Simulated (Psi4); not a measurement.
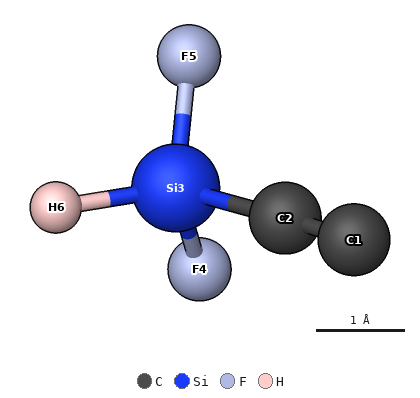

**Figure 1.** The input geometry (ball-and-stick view, seen at a tilt; atoms are numbered from 1 in the order of the input). Bond lengths as drawn: C–C 1.21 Å, C–Si 1.81 Å, F–Si 1.58 Å and H–Si 1.47 Å.

C$_{2}$HF$_{2}$Si: single-point calculation

C$_{2}$HF$_{2}$Si, multiplicity 2, SMILES [C]#C[SiH](F)F, computed with MP2/def2-TZVP, UHF (Psi4 1.11).

The geometry comes from this level: PBE0-D4/def2-TZVP.

Input file (job.py):
```python
import psi4

psi4.set_memory('1600 MB')
psi4.set_num_threads(1)
psi4.set_output_file('run.log', False)

geom = psi4.geometry("""
0 2
C      0.858400    -2.085100     1.052200
C      0.445300    -1.082600     0.512900
Si    -0.183000     0.459200    -0.201300
F     -1.479900     0.138200    -1.044000
F      0.904100     1.043400    -1.187100
H     -0.502800     1.463000     0.821300
symmetry c1
""")

psi4.set_options({
    'basis': 'def2-TZVP',
    'reference': 'uhf',
    'scf_type': 'df',
    'num_frozen_docc': 9,
    'guess': 'core',
})

energy_value = psi4.energy("mp2", molecule=geom)
print(f'total energy {energy_value:.8f} hartree = {energy_value * 27.211386:.5f} eV')
```

Machine: 1 thread of AMD EPYC (Zen 3), 64 GiB of memory available, shared host.

Launched with:
```bash
python job.py
```

Log:
```
h
    h
    h

    -----------------------------------------------------------------------

    Memory:     1.5 GiB
    Threads:    1
                ecpint, einsums, f̶o̶r̶t̶e̶, gauxc, gcp, g̶d̶m̶a̶, geometric, g̶p̶u̶_̶d̶f̶c̶c̶,
                i̶n̶t̶e̶g̶r̶a̶t̶o̶r̶x̶x̶, i̶p̶i̶, libefp, m̶d̶i̶, m̶p̶2̶d̶, m̶r̶c̶c̶, ooo,
                o̶p̶e̶n̶f̶e̶r̶m̶i̶o̶n̶p̶s̶i̶4̶, pcmsolver, p̶s̶i̶4̶f̶o̶c̶k̶c̶i̶, p̶s̶i̶x̶a̶s̶,
                p̶y̶e̶i̶n̶s̶u̶m̶s̶, r̶e̶s̶p̶, s̶i̶m̶i̶n̶t̶, s̶n̶s̶m̶p̶2̶,
                v̶2̶r̶d̶m̶_̶c̶a̶s̶s̶c̶f̶

   => Loading Basis Set <=

    Name: DEF2-TZVP
    Role: ORBITAL
    Keyword: BASIS

         ---------------------------------------------------------
                                   SCF
                              UHF Reference
                        1 Threads,   1525 MiB Core
         ---------------------------------------------------------

  ==> Geometry <==

    Molecular point group: c1
    Full point group: C1

    Geometry (in Angstrom), charge = 0, multiplicity = 2:

       Center              X                  Y                   Z               Mass
    ------------   -----------------  -----------------  -----------------  -----------------
         C            0.868527244955    -2.071444110116     1.364462908736    12.000000000000
         C            0.455427244955    -1.068944110116     0.825162908736    12.000000000000
         SI          -0.172872755045     0.472855889884     0.110962908736    27.976926534650
         F           -1.469772755045     0.151855889884    -0.731737091264    18.998403162730
         F            0.914227244955     1.057055889884    -0.874837091264    18.998403162730
         H           -0.492672755045     1.476655889884     1.133562908736     1.007825032230

  Running in c1 symmetry.

  Rotational constants: A =      0.23210  B =      0.10552  C =      0.07987 [cm^-1]
  Rotational constants: A =   6958.29287  B =   3163.34224  C =   2394.43461 [MHz]
  Nuclear repulsion =  202.612225752604843

  Charge       = 0
  Multiplicity = 2
  Electrons    = 45
  Nalpha       = 23
  Nbeta        = 22

  ==> Algorithm <==

  SCF Algorithm Type is DF.
  DIIS enabled.
  MOM disabled.
  Fractional occupation disabled.
  Guess Type is CORE.
  Energy threshold   = 1.00e-08
  Density threshold  = 1.00e-08
  Integral threshold = 1.00e-12

  ==> Primary Basis <==

  Basis Set: DEF2-TZVP
    Blend: DEF2-TZVP
    Number of shells: 61
    Number of basis functions: 167
    Number of Cartesian functions: 192
    Spherical Harmonics?: true
    Max angular momentum: 3

   => Loading Basis Set <=

    Name: (DEF2-TZVP AUX)
    Role: JKFIT
    Keyword: DF_BASIS_SCF

  ==> Integral Setup <==

  DFHelper Memory: AOs need 0.097 GiB; user supplied 1.118 GiB.
  SCF_SUBTYPE=INCORE selected. In-core MEM_DF algorithm will be used.
  Using in-core AOs.

  ==> MemDFJK: Density-Fitted J/K Matrices <==

    J tasked:                   Yes
    K tasked:                   Yes
    wK tasked:                   No
    Memory [MiB]:              1144
    Algorithm:                 Core
    Schwarz Cutoff:           1E-12
    Mask sparsity (%):       4.0733
    Fitting Condition:        1E-10

   => Auxiliary Basis Set <=

  Basis Set: (DEF2-TZVP AUX)
    Blend: DEF2-UNIVERSAL-JKFIT
    Number of shells: 144
    Number of basis functions: 450
    Number of Cartesian functions: 539
    Spherical Harmonics?: true
    Max angular momentum: 4

  Minimum eigenvalue in the overlap matrix is 6.8577136604E-05.
  Reciprocal condition number of the overlap matrix is 1.1726786461E-05.
    Using symmetric orthogonalization.

  ==> Pre-Iterations <==

  SCF Guess: Core (One-Electron) Hamiltonian.

   -------------------------------------------------------
    Irrep   Nso     Nmo     Nalpha   Nbeta   Ndocc  Nsocc
   -------------------------------------------------------
     A        167     167      23      22      22       1
   -------------------------------------------------------
    Total     167     167      23      22      22       1
   -------------------------------------------------------

  ==> Iterations <==

                           Total Energy        Delta E     RMS |[F,P]|

   @DF-UHF iter   1:  -468.24093612169412   -4.68241e+02   1.04494e-01 ADIIS
   @DF-UHF iter   2:  -284.58645948889921    1.83654e+02   8.29297e-02 DIIS/ADIIS
   @DF-UHF iter   3:  -548.38335513789877   -2.63797e+02   1.77083e-02 DIIS/ADIIS
   @DF-UHF iter   4:  -487.72147911476486    6.06619e+01   5.19920e-02 DIIS/ADIIS
   @DF-UHF iter   5:  -552.49507202235179   -6.47736e+01   2.04931e-02 DIIS/ADIIS
   @DF-UHF iter   6:  -562.79137901565105   -1.02963e+01   7.93590e-03 DIIS/ADIIS
   @DF-UHF iter   7:  -563.85487729552983   -1.06350e+00   3.09197e-03 DIIS/ADIIS
   @DF-UHF iter   8:  -564.03160605766027   -1.76729e-01   1.60305e-03 DIIS/ADIIS
   @DF-UHF iter   9:  -564.13472098075658   -1.03115e-01   9.49623e-04 DIIS/ADIIS
   @DF-UHF iter  10:  -564.18558811893911   -5.08671e-02   7.62471e-04 DIIS/ADIIS
   @DF-UHF iter  11:  -564.21558789791698   -2.99998e-02   6.25371e-04 DIIS/ADIIS
   @DF-UHF iter  12:  -564.24079372268079   -2.52058e-02   1.72303e-04 DIIS/ADIIS
   @DF-UHF iter  13:  -564.24144357719376   -6.49855e-04   1.69017e-04 DIIS/ADIIS
   @DF-UHF iter  14:  -564.24327453235878   -1.83096e-03   7.23114e-05 DIIS
   @DF-UHF iter  15:  -564.24373203748564   -4.57505e-04   3.51816e-05 DIIS
   @DF-UHF iter  16:  -564.24387740457917   -1.45367e-04   2.27987e-05 DIIS
   @DF-UHF iter  17:  -564.24392863255355   -5.12280e-05   1.40453e-05 DIIS
   @DF-UHF iter  18:  -564.24395460851235   -2.59760e-05   1.08519e-05 DIIS
   @DF-UHF iter  19:  -564.24396936316043   -1.47546e-05   9.65356e-06 DIIS
   @DF-UHF iter  20:  -564.24399234977011   -2.29866e-05   8.77167e-06 DIIS
   @DF-UHF iter  21:  -564.24403233405690   -3.99843e-05   7.26887e-06 DIIS
   @DF-UHF iter  22:  -564.24407350313038   -4.11691e-05   5.54827e-06 DIIS
   @DF-UHF iter  23:  -564.24409547349910   -2.19704e-05   4.20341e-06 DIIS
   @DF-UHF iter  24:  -564.24410415794875   -8.68445e-06   3.46898e-06 DIIS
   @DF-UHF iter  25:  -564.24410973304668   -5.57510e-06   2.77693e-06 DIIS
   @DF-UHF iter  26:  -564.24411414857184   -4.41553e-06   1.69992e-06 DIIS
   @DF-UHF iter  27:  -564.24411628902442   -2.14045e-06   8.88905e-07 DIIS
   @DF-UHF iter  28:  -564.24411666198523   -3.72961e-07   4.29299e-07 DIIS
   @DF-UHF iter  29:  -564.24411670491406   -4.29288e-08   1.63228e-07 DIIS
   @DF-UHF iter  30:  -564.24411670781012   -2.89606e-09   8.03830e-08 DIIS
   @DF-UHF iter  31:  -564.24411670814129   -3.31170e-10   3.61868e-08 DIIS
   @DF-UHF iter  32:  -564.24411670826032   -1.19030e-10   1.51412e-08 DIIS
   @DF-UHF iter  33:  -564.24411670829545   -3.51292e-11   6.52680e-09 DIIS
  Energy and wave function converged.

  ==> Post-Iterations <==

   @Spin Contamination Metric:   1.008896495E-01
   @S^2 Expected:                7.500000000E-01
   @S^2 Observed:                8.508896495E-01
   @S   Expected:                5.000000000E-01
   @S   Observed:                5.000000000E-01

    Orbital Energies [Eh]
    ---------------------

    Alpha Occupied:

       1A    -68.886536     2A    -26.320252     3A    -26.320226
       4A    -11.299286     5A    -11.276115     6A     -6.226514
       7A     -4.335047     8A     -4.334637     9A     -4.333466
      10A     -1.633771    11A     -1.614845    12A     -1.119650
      13A     -0.843994    14A     -0.747185    15A     -0.744998
      16A     -0.723871    17A     -0.688008    18A     -0.678371
      19A     -0.670701    20A     -0.579060    21A     -0.532173
      22A     -0.474643    23A     -0.471492

    Alpha Virtual:

      24A      0.089526    25A      0.095935    26A      0.150175
      27A      0.181011    28A      0.184068    29A      0.202617
      30A      0.237537    31A      0.277455    32A      0.308744
      33A      0.330916    34A      0.341586    35A      0.350877
      36A      0.367300    37A      0.389356    38A      0.443339
      39A      0.470967    40A      0.475724    41A      0.500725
      42A      0.529604    43A      0.529882    44A      0.571358
      45A      0.620496    46A      0.660091    47A      0.696118
      48A      0.699769    49A      0.712534    50A      0.797376
      51A      0.804844    52A      0.818747    53A      0.859932
      54A      0.888864    55A      0.913734    56A      0.945550
      57A      1.028582    58A      1.044276    59A      1.093278
      60A      1.101661    61A      1.122068    62A      1.131084
      63A      1.141240    64A      1.167400    65A      1.190830
      66A      1.234513    67A      1.235267    68A      1.285948
      69A      1.335526    70A      1.367693    71A      1.368742
      72A      1.456946    73A      1.462119    74A      1.527579
      75A      1.548596    76A      1.587554    77A      1.646353
      78A      1.693344    79A      1.703363    80A      1.777925
      81A      1.814031    82A      1.848101    83A      1.852686
      84A      1.897557    85A      1.937696    86A      1.947247
      87A      2.096894    88A      2.158461    89A      2.189432
      90A      2.321414    91A      2.362129    92A      2.396648
      93A      2.408159    94A      2.508697    95A      2.576875
      96A      2.689076    97A      2.722838    98A      2.730476
      99A      2.759765   100A      2.771940   101A      2.834750
     102A      2.864046   103A      2.907184   104A      2.911938
     105A      2.950076   106A      2.973836   107A      3.045627
     108A      3.152133   109A      3.185544   110A      3.187247
     111A      3.191376   112A      3.299464   113A      3.305990
     114A      3.376686   115A      3.403420   116A      3.416536
     117A      3.477998   118A      3.489595   119A      3.730792
     120A      3.765277   121A      3.771977   122A      3.798223
     123A      3.893224   124A      3.899685   125A      3.921741
     126A      3.984524   127A      3.997274   128A      4.116548
     129A      4.209899   130A      4.466838   131A      4.530784
     132A      4.895423   133A      4.932990   134A      5.058776
     135A      5.102606   136A      6.717845   137A      6.833486
     138A      7.012598   139A      7.347902   140A      7.355720
     141A      7.364370   142A      7.366464   143A      7.369146
     144A      7.379169   145A      7.386316   146A      7.406599
     147A      7.427515   148A      7.434072   149A      7.446114
     150A      7.481733   151A      7.678541   152A      7.816940
     153A      8.880722   154A      8.910532   155A      8.921181
     156A      8.970997   157A      9.181767   158A      9.185709
     159A      9.211036   160A      9.240066   161A      9.313138
     162A      9.463354   163A     12.421447   164A     23.070976
     165A     23.733487   166A     58.712872   167A     58.744550

    Beta Occupied:

       1A    -68.886915     2A    -26.320305     3A    -26.320279
       4A    -11.292278     5A    -11.261689     6A     -6.227076
       7A     -4.335316     8A     -4.335246     9A     -4.334071
      10A     -1.633869    11A     -1.614962    12A     -1.040154
      13A     -0.838874    14A     -0.745246    15A     -0.738994
      16A     -0.722379    17A     -0.688147    18A     -0.670588
      19A     -0.665742    20A     -0.556627    21A     -0.469324
      22A     -0.451602

    Beta Virtual:

      23A     -0.045284    24A      0.098786    25A      0.123099
      26A      0.169044    27A      0.187751    28A      0.190654
      29A      0.218865    30A      0.253873    31A      0.287190
      32A      0.321745    33A      0.333672    34A      0.349498
      35A      0.353125    36A      0.384114    37A      0.406278
      38A      0.453557    39A      0.473447    40A      0.491529
      41A      0.535077    42A      0.535379    43A      0.547930
      44A      0.576783    45A      0.627114    46A      0.670164
      47A      0.705049    48A      0.714652    49A      0.716704
      50A      0.798250    51A      0.823128    52A      0.832238
      53A      0.864081    54A      0.893732    55A      0.915946
      56A      0.963550    57A      1.052364    58A      1.062365
      59A      1.096877    60A      1.106776    61A      1.132681
      62A      1.142769    63A      1.147459    64A      1.169467
      65A      1.196186    66A      1.235334    67A      1.241338
      68A      1.294640    69A      1.337976    70A      1.371550
      71A      1.385771    72A      1.459474    73A      1.466733
      74A      1.539336    75A      1.552681    76A      1.590382
      77A      1.647240    78A      1.710664    79A      1.735649
      80A      1.797302    81A      1.814217    82A      1.851731
      83A      1.866528    84A      1.929582    85A      1.943998
      86A      1.958466    87A      2.097918    88A      2.167937
      89A      2.195873    90A      2.329784    91A      2.363328
      92A      2.397750    93A      2.409511    94A      2.512163
      95A      2.580963    96A      2.699939    97A      2.740758
      98A      2.744717    99A      2.766435   100A      2.793442
     101A      2.841755   102A      2.866183   103A      2.916354
     104A      2.920715   105A      2.955068   106A      2.978507
     107A      3.052688   108A      3.182510   109A      3.198208
     110A      3.205326   111A      3.206233   112A      3.320928
     113A      3.324829   114A      3.391587   115A      3.424263
     116A      3.435019   117A      3.495235   118A      3.504946
     119A      3.732268   120A      3.765725   121A      3.772305
     122A      3.801070   123A      3.910972   124A      3.912419
     125A      3.939584   126A      3.993938   127A      4.009400
     128A      4.117395   129A      4.209954   130A      4.467277
     131A      4.530931   132A      4.917981   133A      4.938996
     134A      5.069445   135A      5.113003   136A      6.717794
     137A      6.833383   138A      7.012530   139A      7.347895
     140A      7.355712   141A      7.364317   142A      7.366409
     143A      7.369108   144A      7.379138   145A      7.386299
     146A      7.406574   147A      7.427487   148A      7.434075
     149A      7.446115   150A      7.481709   151A      7.678530
     152A      7.816866   153A      8.880660   154A      8.910481
     155A      8.921079   156A      8.970925   157A      9.181694
     158A      9.185655   159A      9.210947   160A      9.240025
     161A      9.313098   162A      9.463277   163A     12.421231
     164A     23.077481   165A     23.742202   166A     58.712848
     167A     58.744523

    Final Occupation by Irrep:
              A
    DOCC [    22 ]
    SOCC [     1 ]
    NA   [    23 ]
    NB   [    22 ]

  @DF-UHF Final Energy:  -564.24411670829545

   => Energetics <=

    Nuclear Repulsion Energy =            202.6122257526048429
    One-Electron Energy =               -1184.7081650271679791
    Two-Electron Energy =                 417.8518225662676855
    Total Energy =                       -564.2441167082954507

  UHF NO Occupations:
  HONO-2 :   21  A 1.9984044
  HONO-1 :   22  A 1.9509078
  HONO-0 :   23  A 1.0000000
  LUNO+0 :   24  A 0.0490922
  LUNO+1 :   25  A 0.0015956
  LUNO+2 :   26  A 0.0005489
  LUNO+3 :   27  A 0.0003602

Computation Completed

Properties will be evaluated at   0.000000,   0.000000,   0.000000 [a0]

Properties computed using the SCF density matrix

 Multipole Moments:

 ------------------------------------------------------------------------------------
     Multipole            Electronic (a.u.)      Nuclear  (a.u.)        Total (a.u.)
 ------------------------------------------------------------------------------------

 L = 1.  Multiply by 2.5417464519 to convert [e a0] to [Debye]
 Dipole X            :         -0.2925155            0.0584417           -0.2340738
 Dipole Y            :          0.4351922            0.2541966            0.6893888
 Dipole Z            :         -2.1190592            2.5806684            0.4616092
 Magnitude           :                                                    0.8620502

 ------------------------------------------------------------------------------------

	total time  =         11 seconds =       0.18 minutes

  //>>>>>>>>>>>>>>>>>>>>>>>>>>>>>>>>>>>//
  //               DFMP2               //
  //<<<<<<<<<<<<<<<<<<<<<<<<<<<<<<<<<<<//

   => Loading Basis Set <=

    Name: (DEF2-TZVP AUX)
    Role: RIFIT
    Keyword: DF_BASIS_MP2

	 --------------------------------------------------------
	                          DF-MP2
	      2nd-Order Density-Fitted Moller-Plesset Theory
	              UMP2 Wavefunction,   1 Threads

	 --------------------------------------------------------

	 --------------------------------------------------------
	                 NBF =   167, NAUX =   432
	 --------------------------------------------------------
	   CLASS    FOCC     OCC    AOCC    AVIR     VIR    FVIR
	   ALPHA       9      23      14     144     144       0
	    BETA       9      22      13     145     145       0
	 --------------------------------------------------------

	-----------------------------------------------------------
	 ==================> DF-MP2 Energies <====================
	-----------------------------------------------------------
	 Reference Energy          =    -564.2441167082954507 [Eh]
	 Singles Energy            =      -0.0000000000000000 [Eh]
	 Same-Spin Energy          =      -0.2112499258636461 [Eh]
	 Opposite-Spin Energy      =      -0.6259063063963074 [Eh]
	 Correlation Energy        =      -0.8371562322599535 [Eh]
	 Total Energy              =    -565.0812729405554364 [Eh]
	-----------------------------------------------------------
	 ================> DF-SCS-MP2 Energies <==================
	-----------------------------------------------------------
	 SCS Same-Spin Scale       =       0.3333333333333333 [-]
	 SCS Opposite-Spin Scale   =       1.2000000000000000 [-]
	 SCS Same-Spin Energy      =      -0.0704166419545487 [Eh]
	 SCS Opposite-Spin Energy  =      -0.7510875676755688 [Eh]
	 SCS Correlation Energy    =      -0.8215042096301175 [Eh]
	 SCS Total Energy          =    -565.0656209179255711 [Eh]
	-----------------------------------------------------------

	total time  =          1 seconds =       0.02 minutes
```

Standard output:
```
total energy -565.08127294 hartree = -15376.64464 eV
```

Key numbers:

- outcome: converged
- total energy: −565.081273 hartree
- SCF energy: −564.244117 hartree
- MP2 energy: −565.081273 hartree
- correlation energy: −0.837156 hartree
- basis functions: 167
- ⟨S²⟩: 0.851
- wall time: 14 s
- peak memory: 0.3 GiB

Notes:

The record of the run, not the program, notes: spin contaminated. ⟨S²⟩ is 0.85 against 0.75 for a pure state: the solution is spin-contaminated.
